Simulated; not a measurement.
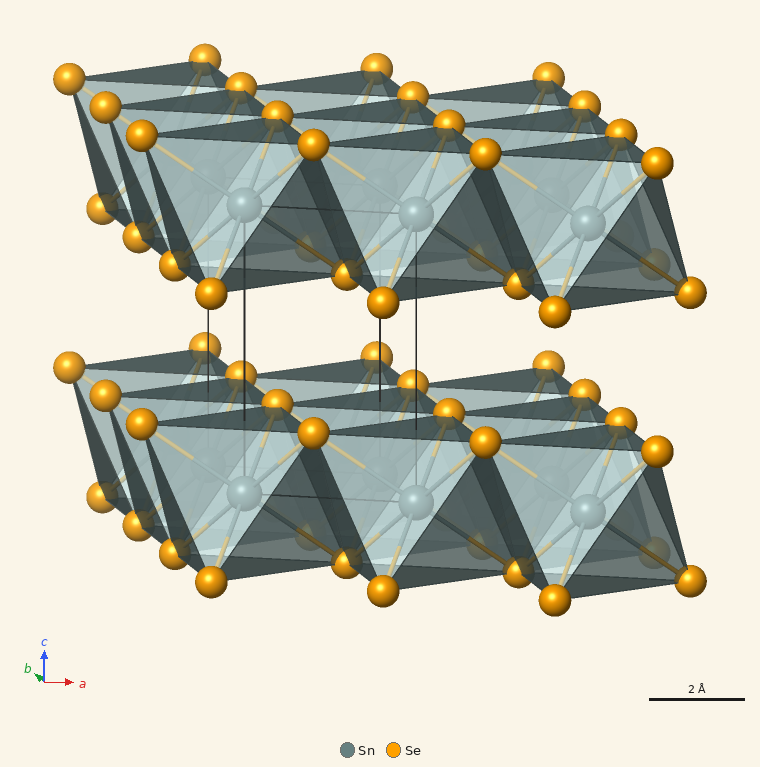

*The starting structure (polyhedral view of the cell of the calculation, repeated 2 × 2 × 1, seen slightly off an axis; polyhedra are completed across the faces of the cell).*

# Geometry relaxation, with input and output: SnSe$_{2}$ (part 1 of 2)

The run: geometry relaxation of SnSe$_{2}$ (P-3m1, 3 atoms in the cell). Method and program: DFT PBEsol, scalar-relativistic, plane waves, PAW, no spin polarisation.

**Input**
```yaml
crystal:
  lattice:
    - [3.8213923551, 0.0, 0.0]
    - [-1.9106961776, 3.3094228574, 0.0]
    - [0.0, 0.0, 6.1646989881]
  atoms:
    - { symbol: Sn, position: [0.0, 0.0, 0.0] }
    - { symbol: Se, position: [0.3333333333, 0.6666666667, 0.252] }
    - { symbol: Se, position: [0.6666666667, 0.3333333333, 0.748] }
basis:
  ecutwfc: 420
  ecutrho_ratio: 4
kpoints:
  mp_grid: { grid: [10, 10, 6] }
hamiltonian:
  xc: pbesol
scf:
  occupations: { method: gaussian, width: 0.05 }
output:
  forces: true
  stress: true
  eigenvalues: true
relax:
  f_tol: 0.01
  max_steps: 60
  cell: { stress_tol: 0.04 }
```

Machine: 8 threads of Intel Xeon @ 2.50GHz (Skylake/Cascade Lake), 189 GiB of memory available, shared host.

Run as:
```bash
dft run input.yaml --threads 8 --pin off --max-ram 15360MiB --backend cpu --events-out ev --progress --plain --runs-dir out
```

**Log**
```
Engine: dft, x86_64-unknown-linux-gnu
Pseudopotentials: kind: paw
Pseudopotential: Sn, paw, valence charge 14, recommended cutoff 420 eV (normal), Sn.paw
Pseudopotential: Se, paw, valence charge 16, recommended cutoff 420 eV (normal), Se.paw
Functional definition: PBEsol
  exchange = pbesol_x
  correlation = pbesol_c
Crystal: 3 atoms, lattice volume = 77.963 Å³
Basis set: ecut = 420 eV, 1521 PW (Γ), exchange–correlation on 54×54×90 points (8 copies of the dense FFT grid, shifted against one another)
Bands: 28, of which v1, the nominal top of the filled ones, is band 23 counted from 1 (22 counted from 0)
Symmetry: 12 space group operations
Space group: P-3m1 (ITA 164), of the structure as read, at distance tolerance 4.3e-5 Å
k-points: 72 of 600
Non-local potential: Sn, projectors of the file, l = 0: 2, l = 1: 2, l = 2: 2, l = 3: 2
Non-local potential: Se, projectors of the file, l = 0: 2, l = 1: 2, l = 2: 3, l = 3: 1
PAW form: soft (Blöchl's): semilocal exchange-correlation on the pseudo side does not see the compensation charge
PAW frozen core: Sn, regenerated for the run's functional, and the local potential with it (the file was generated under x = pbe(κ = 0.804, μ = 0.2195149727645171), c = pbe(β = 0.06672455060314922))
PAW frozen core: Se, regenerated for the run's functional, and the local potential with it (the file was generated under x = pbe(κ = 0.804, μ = 0.2195149727645171), c = pbe(β = 0.06672455060314922))
PAW one-centre angular grid: Sn, 590 points (default); XC on 64 Gauss nodes
PAW one-centre angular grid: Se, 590 points (default); XC on 64 Gauss nodes
Initial density: superposition of atomic densities (neutral atoms: chi_scale 0, normalization atom), corrected by the library's trained network
Initial wavefunctions: pseudopotential atomic-orbital guess
Functional: x = pbesol(κ = 0.804, μ = 0.12345679012345678), c = pbesol(β = 0.046)
SCF iter   1: F=—  HF=-16799.213770 eV  |F-HF|=—  |Δ(HF+E_count)|=         —  Δρ=2.22e-3  dr2=3.68e-3  ethr=1.77e-3  ⟨swp⟩=6.4  Hψ=8918  notcnv=0
preconditioner: auto → Resta (q_TF=auto, 2.499 Å⁻¹)  ε∞=2.8  [insulator: Δε(μ)=0.611 eV  Ē_g=16.037 eV  σ=0.050 eV  W_gap=1.00  n_scr=22 (ndim 8)  ℏωp=21.4 eV  f_vac=0.078  D(μ)=0.00/eV (n_scr^D=0)  ε∞_Penn≈2.8]
SCF iter   2: F=—  HF=-16799.210812 eV  |F-HF|=—  |Δ(HF+E_count)|=   2.96e-3  Δρ=1.10e-3  dr2=8.50e-4  ethr=8.01e-6  ⟨swp⟩=3.0  Hψ=4297  notcnv=0  defer=13
SCF iter   3: F=—  HF=-16799.210775 eV  |F-HF|=—  |Δ(HF+E_count)|=   3.70e-5  Δρ=3.27e-4  dr2=6.71e-5  ethr=1.85e-6  ⟨swp⟩=2.0  Hψ=2880  notcnv=0  defer=13
SCF iter   4: F=—  HF=-16799.210790 eV  |F-HF|=—  |Δ(HF+E_count)|=   1.43e-5  Δρ=1.19e-4  dr2=1.16e-5  ethr=1.46e-7  ⟨swp⟩=2.0  Hψ=2818  notcnv=0  defer=13
SCF iter   5: F=—  HF=-16799.210798 eV  |F-HF|=—  |Δ(HF+E_count)|=   7.78e-6  Δρ=2.41e-5  dr2=7.92e-7  ethr=2.53e-8  ⟨swp⟩=2.0  Hψ=2429  notcnv=0  defer=13
SCF iter   6: F=-16799.210798 eV  HF=-16799.210798 eV  |F-HF|=1.31e-7  |Δ(HF+E_count)|=   5.45e-7  Δρ=9.28e-6  dr2=9.28e-8  ethr=2.17e-10  ⟨swp⟩=8.9  Hψ=9100  notcnv=0
SCF 1 converged in 6 iterations: F = -16799.210798 eV  dr2 = 9.28e-8
  greatest PAW one-centre occupation: 1.000 electrons in one spin orbital (limit 2), on the Se atom at site 2 (counted from 0), in its partial waves of l = 2
relax step   1: F+E_penalty+E_count = -16799.21079823 eV  Δ(F+E_penalty+E_count) = +0.000e0 eV  max|allowed force component| = 3.080e-1 eV/Å  Δτ_max = 0.0000 Å  P = +1.048 GPa  Ω = 77.963 Å³  (6 SCF iters, dr2 threshold 1.00e-7 eV, accepted)
Crystal: 3 atoms, lattice volume = 75.723 Å³
Basis set: ecut = 420 eV, 1473 PW (Γ), exchange–correlation on 54×54×90 points (8 copies of the dense FFT grid, shifted against one another)
Initial density: handed on by an earlier stage of this run
Initial wavefunctions: those handed on with the density
iter 1 solved again at ethr=1.81e-4 eV; its pass at ethr=3.10e-3 eV (dr2=8.33e-2 eV) is discarded
SCF iter   1: F=—  HF=-16799.166264 eV  |F-HF|=—  |Δ(HF+E_count)|=         —  Δρ=8.69e-3  dr2=8.34e-2  ethr=1.81e-4  ⟨swp⟩=1.1  Hψ=10679  notcnv=0
preconditioner: auto → Resta (q_TF=auto, 2.511 Å⁻¹)  ε∞=2.9  [insulator: Δε(μ)=0.107 eV  Ē_g=15.874 eV  σ=0.050 eV  W_gap=0.87  n_scr=22 (ndim 8)  ℏωp=21.8 eV  f_vac=0.030  D(μ)=0.18/eV (n_scr^D=0)  ε∞_Penn≈2.9]
SCF iter   2: F=—  HF=-16799.143180 eV  |F-HF|=—  |Δ(HF+E_count)|=   2.31e-2  Δρ=3.77e-3  dr2=1.01e-2  ethr=1.81e-4  ⟨swp⟩=2.1  Hψ=2682  notcnv=0
SCF iter   3: F=—  HF=-16799.140188 eV  |F-HF|=—  |Δ(HF+E_count)|=   2.99e-3  Δρ=1.24e-3  dr2=1.40e-3  ethr=2.21e-5  ⟨swp⟩=3.0  Hψ=4000  notcnv=0
SCF iter   4: F=—  HF=-16799.140018 eV  |F-HF|=—  |Δ(HF+E_count)|=   1.70e-4  Δρ=3.43e-4  dr2=9.17e-5  ethr=3.04e-6  ⟨swp⟩=2.7  Hψ=3754  notcnv=0
SCF iter   5: F=—  HF=-16799.140009 eV  |F-HF|=—  |Δ(HF+E_count)|=   8.94e-6  Δρ=1.14e-4  dr2=9.84e-6  ethr=1.99e-7  ⟨swp⟩=2.0  Hψ=3672  notcnv=0
SCF iter   6: F=—  HF=-16799.140010 eV  |F-HF|=—  |Δ(HF+E_count)|=   9.55e-7  Δρ=2.83e-5  dr2=7.78e-7  ethr=2.14e-8  ⟨swp⟩=2.0  Hψ=3672  notcnv=0
SCF iter   7: F=-16799.140010 eV  HF=-16799.140010 eV  |F-HF|=2.76e-8  |Δ(HF+E_count)|=   6.08e-7  Δρ=8.77e-6  dr2=5.35e-8  ethr=6.52e-10  ⟨swp⟩=6.0  Hψ=8460  notcnv=0
SCF 2 converged in 7 iterations: F = -16799.140010 eV  dr2 = 5.35e-8
relax step   2: F+E_penalty+E_count = -16799.14001041 eV  Δ(F+E_penalty+E_count) = +7.079e-2 eV  max|allowed force component| = 7.720e-1 eV/Å  Δτ_max = 0.1365 Å  P = -1.522 GPa  Ω = 75.723 Å³  energy of the carried Pulay correction = +5.558e-4 eV  (7 SCF iters, dr2 threshold 3.00e-7 eV, rejected (line search))
Crystal: 3 atoms, lattice volume = 77.730 Å³
iter 1 solved again at ethr=9.36e-5 eV; its pass at ethr=3.10e-3 eV (dr2=4.30e-2 eV) is discarded
SCF iter   1: F=—  HF=-16799.234528 eV  |F-HF|=—  |Δ(HF+E_count)|=         —  Δρ=6.25e-3  dr2=4.27e-2  ethr=9.36e-5  ⟨swp⟩=1.2  Hψ=10384  notcnv=0
preconditioner: auto → Resta (q_TF=auto, 2.500 Å⁻¹)  ε∞=2.8  [insulator: Δε(μ)=0.581 eV  Ē_g=15.962 eV  σ=0.050 eV  W_gap=1.00  n_scr=22 (ndim 8)  ℏωp=21.5 eV  f_vac=0.060  D(μ)=0.00/eV (n_scr^D=0)  ε∞_Penn≈2.8]
SCF iter   2: F=—  HF=-16799.222482 eV  |F-HF|=—  |Δ(HF+E_count)|=   1.20e-2  Δρ=2.80e-3  dr2=6.09e-3  ethr=9.28e-5  ⟨swp⟩=2.0  Hψ=2685  notcnv=0
SCF iter   3: F=—  HF=-16799.220718 eV  |F-HF|=—  |Δ(HF+E_count)|=   1.76e-3  Δρ=7.82e-4  dr2=6.36e-4  ethr=1.32e-5  ⟨swp⟩=2.0  Hψ=2946  notcnv=0
SCF iter   4: F=—  HF=-16799.220667 eV  |F-HF|=—  |Δ(HF+E_count)|=   5.11e-5  Δρ=2.30e-4  dr2=4.31e-5  ethr=1.38e-6  ⟨swp⟩=3.0  Hψ=3332  notcnv=0
SCF iter   5: F=—  HF=-16799.220667 eV  |F-HF|=—  |Δ(HF+E_count)|=   6.11e-8  Δρ=6.93e-5  dr2=4.48e-6  ethr=9.38e-8  ⟨swp⟩=2.0  Hψ=3672  notcnv=0
SCF iter   6: F=—  HF=-16799.220668 eV  |F-HF|=—  |Δ(HF+E_count)|=   9.48e-7  Δρ=2.13e-5  dr2=4.21e-7  ethr=9.73e-9  ⟨swp⟩=2.0  Hψ=3672  notcnv=0
SCF iter   7: F=—  HF=-16799.220669 eV  |F-HF|=—  |Δ(HF+E_count)|=   4.66e-7  Δρ=6.17e-6  dr2=2.69e-8  ethr=9.15e-10  ⟨swp⟩=3.0  Hψ=3672  notcnv=0
SCF iter   8: F=—  HF=-16799.220669 eV  |F-HF|=—  |Δ(HF+E_count)|=   3.65e-8  Δρ=1.23e-6  dr2=1.69e-9  ethr=5.86e-11  ⟨swp⟩=2.0  Hψ=2952  notcnv=0
SCF iter   9: F=—  HF=-16799.220669 eV  |F-HF|=—  |Δ(HF+E_count)|=   2.87e-9  Δρ=3.24e-7  dr2=1.14e-10  ethr=3.67e-12  ⟨swp⟩=2.0  Hψ=2952  notcnv=0
SCF iter  10: F=-16799.220669 eV  HF=-16799.220669 eV  |F-HF|=7.28e-12  |Δ(HF+E_count)|=  2.26e-10  Δρ=6.52e-8  dr2=4.45e-12  ethr=1.00e-12  ⟨swp⟩=6.1  Hψ=9128  notcnv=0
SCF 3 converged in 10 iterations: F = -16799.220669 eV  dr2 = 4.45e-12
relax step   3: F+E_penalty+E_count = -16799.22066871 eV  Δ(F+E_penalty+E_count) = -9.870e-3 eV  max|allowed force component| = 1.587e-2 eV/Å  Δτ_max = 0.0367 Å  P = -0.063 GPa  Ω = 77.730 Å³  energy of the carried Pulay correction = +5.697e-5 eV  (10 SCF iters, accepted)
Crystal: 3 atoms, lattice volume = 77.726 Å³
iter 1 solved again at ethr=1.81e-8 eV; its pass at ethr=3.10e-3 eV (dr2=8.31e-6 eV) is discarded
SCF iter   1: F=—  HF=-16799.220701 eV  |F-HF|=—  |Δ(HF+E_count)|=         —  Δρ=1.02e-4  dr2=8.07e-6  ethr=1.81e-8  ⟨swp⟩=2.0  Hψ=8542  notcnv=0
preconditioner: auto → Resta (q_TF=auto, 2.500 Å⁻¹)  ε∞=2.8  [insulator: Δε(μ)=0.530 eV  Ē_g=15.994 eV  σ=0.050 eV  W_gap=1.00  n_scr=22 (ndim 8)  ℏωp=21.5 eV  f_vac=0.057  D(μ)=0.00/eV (n_scr^D=0)  ε∞_Penn≈2.8]
SCF iter   2: F=—  HF=-16799.220697 eV  |F-HF|=—  |Δ(HF+E_count)|=   4.22e-6  Δρ=4.58e-5  dr2=1.38e-6  ethr=1.75e-8  ⟨swp⟩=2.0  Hψ=2324  notcnv=0
SCF iter   3: F=—  HF=-16799.220697 eV  |F-HF|=—  |Δ(HF+E_count)|=   3.68e-7  Δρ=1.13e-5  dr2=1.26e-7  ethr=3.00e-9  ⟨swp⟩=2.2  Hψ=2799  notcnv=0
SCF iter   4: F=-16799.220697 eV  HF=-16799.220697 eV  |F-HF|=1.85e-9  |Δ(HF+E_count)|=   5.21e-9  Δρ=3.78e-6  dr2=1.08e-8  ethr=5.13e-11  ⟨swp⟩=6.0  Hψ=9164  notcnv=0
SCF 4 converged in 4 iterations: F = -16799.220697 eV  dr2 = 1.08e-8
relax step   4: F+E_penalty+E_count = -16799.22069684 eV  Δ(F+E_penalty+E_count) = -2.813e-5 eV  max|allowed force component| = 4.349e-4 eV/Å  Δτ_max = 0.0016 Å  P = -0.003 GPa  Ω = 77.726 Å³  energy of the carried Pulay correction = +5.800e-5 eV  (4 SCF iters, dr2 threshold 2.36e-8 eV, accepted)
Initial wavefunctions: pseudopotential atomic-orbital guess (no wavefunctions were taken with the density)
iter 1 solved again at ethr=1.38e-7 eV; its pass at ethr=3.10e-3 eV (dr2=6.36e-5 eV) is discarded
SCF iter   1: F=—  HF=-16799.220646 eV  |F-HF|=—  |Δ(HF+E_count)|=         —  Δρ=4.53e-6  dr2=1.20e-8  ethr=1.38e-7  ⟨swp⟩=3.1  Hψ=13854  notcnv=0
eigensolver tolerance schedule: the retry pair's looser diagonalisation over-reported the residual by 5292.73 of it (diagonalisation noise at 0.31 of the residual, at the tolerance the schedule requests for it); recorded, not acted on — ethr = c·dr2/N_el stays at c = 1.0e-1
preconditioner: auto → Resta (q_TF=auto, 2.500 Å⁻¹)  ε∞=2.8  [insulator: Δε(μ)=0.530 eV  Ē_g=15.995 eV  σ=0.050 eV  W_gap=1.00  n_scr=22 (ndim 8)  ℏωp=21.5 eV  f_vac=0.057  D(μ)=0.00/eV (n_scr^D=0)  ε∞_Penn≈2.8]
SCF iter   2: F=—  HF=-16799.220643 eV  |F-HF|=—  |Δ(HF+E_count)|=   2.93e-6  Δρ=2.62e-6  dr2=4.41e-9  ethr=2.61e-11  ⟨swp⟩=2.5  Hψ=3852  notcnv=0
SCF iter   3: F=—  HF=-16799.220643 eV  |F-HF|=—  |Δ(HF+E_count)|=   1.56e-9  Δρ=7.59e-7  dr2=7.55e-10  ethr=9.59e-12  ⟨swp⟩=2.0  Hψ=2323  notcnv=0
SCF iter   4: F=—  HF=-16799.220643 eV  |F-HF|=—  |Δ(HF+E_count)|=  4.00e-11  Δρ=2.85e-7  dr2=6.13e-11  ethr=1.64e-12  ⟨swp⟩=2.0  Hψ=2339  notcnv=0
SCF iter   5: F=-16799.220643 eV  HF=-16799.220643 eV  |F-HF|=7.28e-12  |Δ(HF+E_count)|=  1.09e-11  Δρ=7.31e-8  dr2=6.54e-12  ethr=1.00e-12  ⟨swp⟩=6.4  Hψ=9169  notcnv=0
SCF 5 converged in 5 iterations: F = -16799.220643 eV  dr2 = 6.54e-12
relax step   5: F+E_penalty+E_count = -16799.22064279 eV  Δ(F+E_penalty+E_count) = +5.406e-5 eV  max|allowed force component| = 4.184e-4 eV/Å  Δτ_max = 0.0000 Å  P = -0.005 GPa  Ω = 77.726 Å³  stress off target by 6.17e-3 GPa  SCF on the basis re-selected at this cell (its energy is not comparable with the rows above)  (5 SCF iters)
```

Timing: the PBEsol cell relaxation behind this (3 atoms in its input) took 17 s of wall time on 8 threads of Intel Xeon at 2.5 GHz (Skylake/Cascade Lake). The machine was shared, and the program was a development build.
